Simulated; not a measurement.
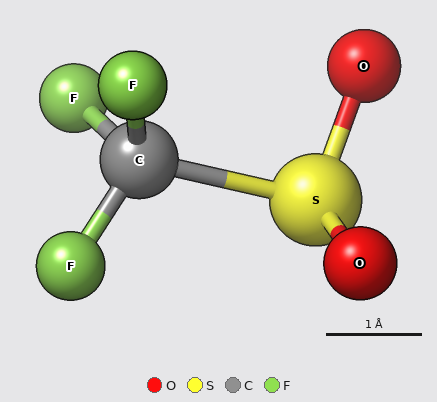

**Figure 1.** The structure as given in the input (ball-and-stick view, seen at a tilt). Bond lengths as drawn: C–F 1.35 to 1.36 Å, C–S 1.98 Å and O–S 1.51 Å.

## Single-point calculation of CF$_{3}$O$_{2}$S (charge −1)

- system: CF$_{3}$O$_{2}$S, charge −1
- method: PBE/def2-SVP, RKS

The geometry was optimised with B3LYP/def2-SVP.

### The input
```yaml
crystal:
  periodic: [false, false, false]
  atoms:
    - {symbol: O, position_ang: [-0.480160, -1.853537, 0.559053]}
    - {symbol: S, position_ang: [0.570282, -0.937811, -0.029553]}
    - {symbol: O, position_ang: [1.680776, -0.550277, 0.921796]}
    - {symbol: C, position_ang: [-0.455557, 0.757607, -0.008932]}
    - {symbol: F, position_ang: [-0.874596, 1.111770, 1.221715]}
    - {symbol: F, position_ang: [0.272559, 1.803693, -0.484382]}
    - {symbol: F, position_ang: [-1.566454, 0.694876, -0.791507]}
basis:
  gaussian: {orbitals: def2-SVP}
total_charge: -1
hamiltonian: {xc: {name: PBE}}
```

Hardware: 8 threads of Arm Neoverse V2, 24 GiB of memory available, shared host.

Run as:
```bash
dft run job.yaml --threads 8 --pin off --max-ram 17400MiB --events-out events.jsonl --progress --plain --runs-dir runs
```

### What the program printed
```
Functional definition: PBE
  name "PBE"
  parameter kappa = 0.804
  parameter beta = 0.06672455060314922
  exchange = pbe_x(kappa = kappa, mu = beta*pi^2/3)
  correlation = pbe_c(beta = beta)
1093 factors; their error is unknown
mean field evaluation 1: about -24075.7945 eV, gradient 7.3e1 eV
mean field evaluation 2: about -23862.2350 eV, gradient 2.9e2 eV
mean field evaluation 4: about -24084.6424 eV, gradient 2.2e1 eV
mean field evaluation 8: about -24085.8344 eV, gradient 1.7e-1 eV
mean field evaluation 16: about -24085.7639 eV, gradient 1.7e-4 eV
mean field -24085.76389963 eV, -885.1354973944 hartree, gradient 2.3e-5 eV, S^2 0.000000; 0 other end points of the search recorded, 0 dependent functions left out
reference -24085.76391327 eV, -885.1354978957 hartree; 33, 33 occupied and 69, 69 virtual orbitals, 1093 factors
Total energy: -24085.76391327 eV, -885.1354978957 hartree
```

### Summary

- outcome: converged
- total energy: −885.135498 hartree
- basis functions: 102
- SCF solution under orbital rotations: stable
- peak memory: 0.15 GiB

Run time: the run behind this (7 atoms in its input) took 0.44 s on 8 threads of Arm Neoverse V2. The machine was shared, so the time is rough. The program was a development build.
